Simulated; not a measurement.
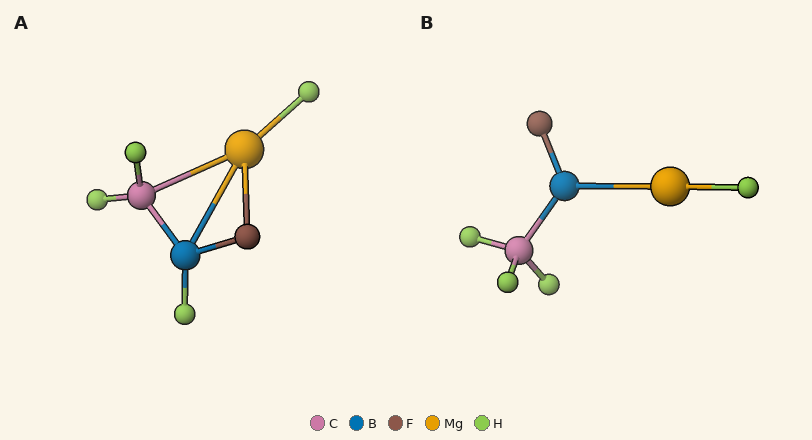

2 stationary structures of one formula. Geometries: PBE0-D4/def2-TZVP. Electronic energies: RHF-CCSD(T) (frozen core)/def2-TZVPP, without zero-point energy. No frequency run is at hand to confirm each as a minimum. Each is one conformer, not always the lowest.

> Which structure is the most stable?

A is lowest (C1); B lies 19.8 kcal/mol above it.

Give E(B) − E(A) in kcal/mol at these levels too: PBE-D4/def2-TZVPP; PBE0-D4/def2-TZVP; B3LYP-D4/def2-TZVPP; r2SCAN-D4/def2-TZVPP; PBE0-D4/def2-TZVPP; ωB97M-V/def2-TZVPP; RHF-CCSD(T) (frozen core)/def2-TZVPP.

```
                               level  E(B) − E(A) (kcal/mol)
                   PBE-D4/def2-TZVPP                   +17.7
                   PBE0-D4/def2-TZVP                   +18.0
                 B3LYP-D4/def2-TZVPP                   +18.3
                r2SCAN-D4/def2-TZVPP                   +21.4
                  PBE0-D4/def2-TZVPP                   +18.0
                  ωB97M-V/def2-TZVPP                   +19.7
RHF-CCSD(T) (frozen core)/def2-TZVPP                   +19.8
```

Run times: 14 timed runs behind this (inputs of 8 atoms) took 2.1 to 89 s of wall time each (median 4.8 s), on 2 threads of Arm Neoverse V1. The hosts were shared with other jobs. The program was a development build.
